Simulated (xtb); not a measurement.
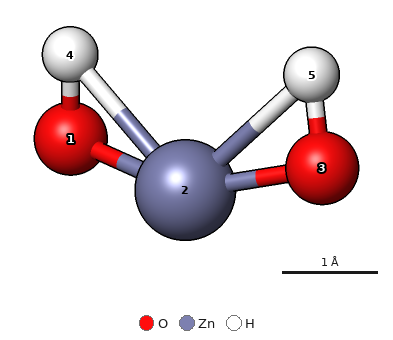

**Figure 1.** The input geometry (ball-and-stick view, seen at a tilt; atoms are numbered from 1 in the order of the input). Sticks mark near contacts.

## ZnH₂O₂: property calculation

The run: property calculation of ZnH₂O₂. Method and program: GFN2-xTB, GBSA solvent ether (xtb 6.7.1).

The geometry comes from this level: RDKit embedding + UFF.

Input
```python
import subprocess
from rdkit import Chem
from rdkit.Chem import AllChem

molecule = Chem.AddHs(Chem.MolFromSmiles("[OH][Zn][OH]"))
AllChem.EmbedMolecule(molecule, randomSeed=631)
AllChem.UFFOptimizeMolecule(molecule)
Chem.MolToXYZFile(molecule, "conf.xyz")
run = subprocess.run(["xtb", "conf.xyz", "--gbsa", "ether", "bar1M", "--vfukui", "--gfn", "2", "-P", "1"], capture_output=True, text=True)
print(run.stdout)
```

File conf.xyz
```
5

O      1.602550   -0.243368   -0.141587
Zn     0.015942   -0.681783   -0.207496
O     -1.559136   -0.365193    0.102390
H      1.393131    0.673920   -0.450343
H     -1.452487    0.616423    0.027163
```

Hardware: 1 thread of Intel Xeon @ 2.50GHz (Skylake/Cascade Lake), 64 GiB of memory available, shared host.

Command:
```bash
python run_xtb.py
```

What the program printed
```
* xtb version 6.7.1
   ID    Z sym.   atoms
    1    8 O      1, 3
    2   30 Zn     2
    3    1 H      4, 5

           -------------------------------------------------
          |                Calculation Setup                |
           -------------------------------------------------

          program call               : xtb conf.xyz --gbsa ether bar1M --vfukui --gfn 2 -P 1
          coordinate file            : conf.xyz
          omp threads                :                     1

           -------------------------------------------------
          |                 G F N 2 - x T B                 |
           -------------------------------------------------

      * Hamiltonian:
        H0-scaling (s, p, d)           1.850000    2.230000    2.230000
        zeta-weighting                 0.500000
      * Dispersion:
        s8                             2.700000
        a1                             0.520000
        a2                             5.000000
        s9                             5.000000
      * Repulsion:
        kExp                           1.500000    1.000000
        rExp                           1.000000
      * Coulomb:
        alpha                          2.000000
        third order                    shell-resolved
        anisotropic                    true
        a3                             3.000000
        a5                             4.000000
        cn-shift                       1.200000
        cn-exp                         4.000000
        max-rad                        5.000000

      * Solvation model:               GBSA
        Solvent                        ether
        Parameter file                 internal GFN2-xTB/GBSA
        Dielectric constant                4.3300E+00
        Reference state                gsolv [1 bar gas/1 M solution]
        Free energy shift                  6.7659E-03 Eh       4.2457E+00 kcal/mol
        Temperature                        2.9815E+02 K
        Density                            7.1300E-01 kg/L
        Solvent mass                       7.4120E+01 g/mol
        Interaction kernel             Still
        Born radius scaling (c1)           1.4462E+00
        Born radii integrator          GBOBC
        Born offset                        1.3707E-03 a0       2.5902E-03 AA
        H-bond correction              true
        Ion screening                  false
        Surface tension                    1.0000E-05 Eh       1.5569E+01 dyn/cm
        Grid points                               230 per atom

          ...................................................
          :                      SETUP                      :
          :.................................................:
          :  # basis functions                  14          :
          :  # atomic orbitals                  14          :
          :  # shells                            8          :
          :  # electrons                        16          :
          :  max. iterations                   250          :
          :  Hamiltonian                  GFN2-xTB          :
          :  restarted?                      false          :
          :  GBSA solvation                   true          :
          :  PC potential                    false          :
          :  electronic temp.          300.0000000     K    :
          :  accuracy                    1.0000000          :
          :  -> integral cutoff          0.2500000E+02      :
          :  -> integral neglect         0.1000000E-07      :
          :  -> SCF convergence          0.1000000E-05 Eh   :
          :  -> wf. convergence          0.1000000E-03 e    :
          :  Broyden damping             0.4000000          :
          :  net charge                          0          :
          :  unpaired electrons                  0          :
          ...................................................

 iter      E             dE          RMSdq      gap      omega  full diag
   1     -9.6992682 -0.969927E+01  0.138E+01    4.51       0.0  T
   2     -9.7035918 -0.432358E-02  0.694E+00    5.03       1.0  T
   3     -9.6838860  0.197058E-01  0.197E+00    4.13       1.0  T
   4     -9.7097195 -0.258335E-01  0.623E-01    4.70       1.0  T
   5     -9.7098713 -0.151823E-03  0.176E-01    4.78       1.0  T
   6     -9.7098807 -0.939697E-05  0.410E-02    4.78       1.1  T
   7     -9.7098824 -0.170363E-05  0.217E-02    4.77       2.1  T
   8     -9.7098824  0.124402E-07  0.488E-03    4.77       9.2  T
   9     -9.7098825 -0.524966E-07  0.273E-03    4.78      16.4  T
  10     -9.7098825 -0.100507E-07  0.757E-04    4.78      59.1  T
  11     -9.7098825 -0.320409E-09  0.317E-04    4.78     141.3  T

   *** convergence criteria satisfied after 11 iterations ***

         #    Occupation            Energy/Eh            Energy/eV
      -------------------------------------------------------------
         1        2.0000           -0.7017607             -19.0959
         2        2.0000           -0.6881674             -18.7260
         3        2.0000           -0.5647372             -15.3673
         4        2.0000           -0.5486157             -14.9286
         5        2.0000           -0.5261520             -14.3173
         6        2.0000           -0.4756560             -12.9433
         7        2.0000           -0.4577210             -12.4552
         8        2.0000           -0.4544874             -12.3672 (HOMO)
         9                         -0.2789739              -7.5913 (LUMO)
        10                         -0.0778876              -2.1194
        11                         -0.0497356              -1.3534
        12                          0.0794222               2.1612
        13                          0.3532665               9.6129
        14                          0.6253610              17.0169
      -------------------------------------------------------------
                  HL-Gap            0.1755135 Eh            4.7760 eV
             Fermi-level           -0.3667306 Eh           -9.9792 eV

 SCC (total)                   0 d,  0 h,  0 min,  0.003 sec
 SCC setup                      ...        0 min,  0.000 sec (  6.177%)
 Dispersion                     ...        0 min,  0.000 sec (  1.080%)
 classical contributions        ...        0 min,  0.000 sec (  0.414%)
 integral evaluation            ...        0 min,  0.000 sec (  9.754%)
 iterations                     ...        0 min,  0.002 sec ( 57.439%)
 molecular gradient             ...        0 min,  0.001 sec ( 18.722%)
 printout                       ...        0 min,  0.000 sec (  6.019%)

         :::::::::::::::::::::::::::::::::::::::::::::::::::::
         ::                     SUMMARY                     ::
         :::::::::::::::::::::::::::::::::::::::::::::::::::::
         :: total energy              -9.670329077691 Eh    ::
         :: total w/o Gsasa/hb        -9.665433212591 Eh    ::
         :: gradient norm              0.058202710405 Eh/a0 ::
         :: HOMO-LUMO gap              4.775964364983 eV    ::
         ::.................................................::
         :: SCC energy                -9.709882465151 Eh    ::
         :: -> isotropic ES            0.142670781791 Eh    ::
         :: -> anisotropic ES          0.000953487007 Eh    ::
         :: -> anisotropic XC         -0.003175038491 Eh    ::
         :: -> dispersion             -0.001410997110 Eh    ::
         :: -> Gsolv                  -0.014836817839 Eh    ::
         ::    -> Gelec               -0.009940952738 Eh    ::
         ::    -> Gsasa               -0.002771634114 Eh    ::
         ::    -> Ghb                 -0.008890159086 Eh    ::
         ::    -> Gshift               0.006765928100 Eh    ::
         :: repulsion energy           0.039553387460 Eh    ::
         :: add. restraining           0.000000000000 Eh    ::
         :: total charge              -0.000000000000 e     ::
         :::::::::::::::::::::::::::::::::::::::::::::::::::::

Fukui index Calculation

Run single point for reduced species

 iter      E             dE          RMSdq      gap      omega  full diag
   1     -9.8640602 -0.986406E+01  0.788E+00    5.47       0.0  T
   2     -9.9024306 -0.383704E-01  0.624E+00    4.72       1.0  T
   3     -9.9043760 -0.194533E-02  0.189E+00    4.68       1.0  T
   4     -9.9075105 -0.313458E-02  0.663E-01    4.60       1.0  T
   5     -9.9078619 -0.351335E-03  0.981E-02    4.73       1.0  T
   6     -9.9078615  0.367935E-06  0.337E-02    4.73       1.3  T
   7     -9.9078652 -0.367050E-05  0.663E-03    4.73       6.7  T
   8     -9.9078652 -0.205203E-07  0.179E-03    4.73      25.0  T
   9     -9.9078652 -0.778114E-09  0.678E-04    4.73      65.9  T
  10     -9.9078652 -0.766764E-09  0.132E-04    4.73     339.3  T
     SCC iter.                  ...        0 min,  0.001 sec
     gradient                   ...        0 min,  0.001 sec

Run single point for oxidized species

 iter      E             dE          RMSdq      gap      omega  full diag
   1     -9.1620218 -0.916202E+01  0.363E+00    4.78       0.0  T
   2     -9.1747737 -0.127519E-01  0.212E+00    5.27       1.0  T
   3     -9.1769087 -0.213506E-02  0.171E+00    4.92       1.0  T
   4     -9.1713175  0.559126E-02  0.173E+00    5.25       1.0  T
   5     -9.1686576  0.265982E-02  0.169E+00    5.33       1.0  T
   6     -9.1799695 -0.113118E-01  0.412E-01    5.17       1.0  T
   7     -9.1801036 -0.134071E-03  0.117E-01    5.14       1.0  T
   8     -9.1801042 -0.682981E-06  0.481E-02    5.13       1.0  T
   9     -9.1801047 -0.477477E-06  0.329E-02    5.14       1.4  T
  10     -9.1801049 -0.162144E-06  0.110E-02    5.14       4.1  T
  11     -9.1801049 -0.257395E-07  0.773E-03    5.14       5.8  T
  12     -9.1801049 -0.102383E-07  0.467E-03    5.14       9.6  T
  13     -9.1801049 -0.395738E-08  0.212E-03    5.14      21.1  T
  14     -9.1801049 -0.118794E-08  0.295E-04    5.14     151.4  T
  15     -9.1801049 -0.263274E-10  0.154E-05    5.14    2903.5  T
     SCC iter.                  ...        0 min,  0.001 sec
     gradient                   ...        0 min,  0.001 sec

Fukui functions:
     #        f(+)     f(-)     f(0)
     1O       0.258    0.339    0.298
     2Zn      0.163    0.059    0.111
     3O       0.256    0.337    0.296
     4H       0.161    0.133    0.147
     5H       0.163    0.132    0.148
           -------------------------------------------------
          |                Property Printout                |
           -------------------------------------------------

    * Orbital Energies and Occupations

         #    Occupation            Energy/Eh            Energy/eV
      -------------------------------------------------------------
         1        2.0000           -0.7017607             -19.0959
         2        2.0000           -0.6881674             -18.7260
         3        2.0000           -0.5647372             -15.3673
         4        2.0000           -0.5486157             -14.9286
         5        2.0000           -0.5261520             -14.3173
         6        2.0000           -0.4756560             -12.9433
         7        2.0000           -0.4577210             -12.4552
         8        2.0000           -0.4544874             -12.3672 (HOMO)
         9                         -0.2789739              -7.5913 (LUMO)
        10                         -0.0778876              -2.1194
        11                         -0.0497356              -1.3534
        12                          0.0794222               2.1612
        13                          0.3532665               9.6129
        14                          0.6253610              17.0169
      -------------------------------------------------------------
                  HL-Gap            0.1755135 Eh            4.7760 eV
             Fermi-level           -0.3667306 Eh           -9.9792 eV

     #   Z          covCN         q      C6AA      α(0)
     1   8 O        1.541    -0.571    24.556     6.685
     2  30 Zn       2.065     0.384   120.459    21.440
     3   8 O        1.541    -0.570    24.534     6.682
     4   1 H        1.118     0.377     0.517     1.123
     5   1 H        1.070     0.380     0.511     1.117

 Mol. C6AA /au·bohr⁶  :        484.391660
 Mol. C8AA /au·bohr⁸  :      20911.330777
 Mol. α(0) /au        :         37.046017

Wiberg/Mayer (AO) data.
largest (>0.10) Wiberg bond orders for each atom

 ---------------------------------------------------------------------------
     #   Z sym  total        # sym  WBO       # sym  WBO       # sym  WBO
 ---------------------------------------------------------------------------
     1   8 O    2.022 --     2 Zn   0.940     4 H    0.822     3 O    0.261
     2  30 Zn   1.960 --     3 O    0.947     1 O    0.940
     3   8 O    2.028 --     2 Zn   0.947     5 H    0.821     1 O    0.261
     4   1 H    0.858 --     1 O    0.822
     5   1 H    0.856 --     3 O    0.821
 ---------------------------------------------------------------------------

Topologies differ in total number of bonds
Writing topology from bond orders to xtbtopo.mol

molecular dipole:
                 x           y           z       tot (Debye)
 q only:       -0.089       1.084      -0.409
   full:       -0.098       1.144      -0.575       3.263
molecular quadrupole (traceless):
                xx          xy          yy          xz          yz          zz
 q only:       -5.525      -0.494       3.588      -0.173      -0.279       1.937
  q+dip:       -8.082      -0.669       4.901       0.034      -0.114       3.182
   full:       -9.784      -0.791       6.606       0.095      -0.374       3.178

           -------------------------------------------------
          | TOTAL ENERGY               -9.670329077691 Eh   |
          | GRADIENT NORM               0.058202710405 Eh/α |
          | HOMO-LUMO GAP               4.775964364983 eV   |
           -------------------------------------------------

------------------------------------------------------------------------
------------------------------------------------------------------------
 total:
 *  cpu-time:     0 d,  0 h,  0 min,  0.017 sec
 * ratio c/w:     0.999 speedup
 SCF:
 *  cpu-time:     0 d,  0 h,  0 min,  0.003 sec
 * ratio c/w:     0.999 speedup
```

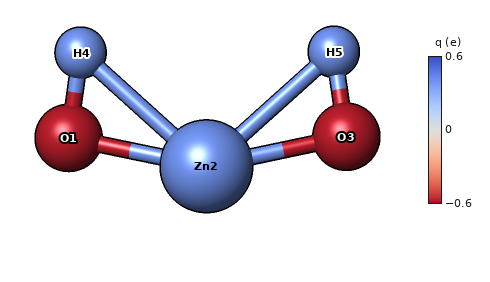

**Figure 2.** Mulliken charges, as the colour of each atom (ball-and-stick view, seen on its broad side; atoms are numbered from 1 in the order of the input). By element: O −0.57, Zn +0.38 and H +0.38 e.

Summary

```tsv
quantity	value
outcome	converged
electrons treated	16
total energy	−9.670329 hartree
dispersion energy	−0.001411 hartree
solvation energy	−0.014837 hartree
basis functions	14
HOMO	−12.37 eV
LUMO	−7.59 eV
dipole moment	3.26 D
peak memory	0.08 GiB
```
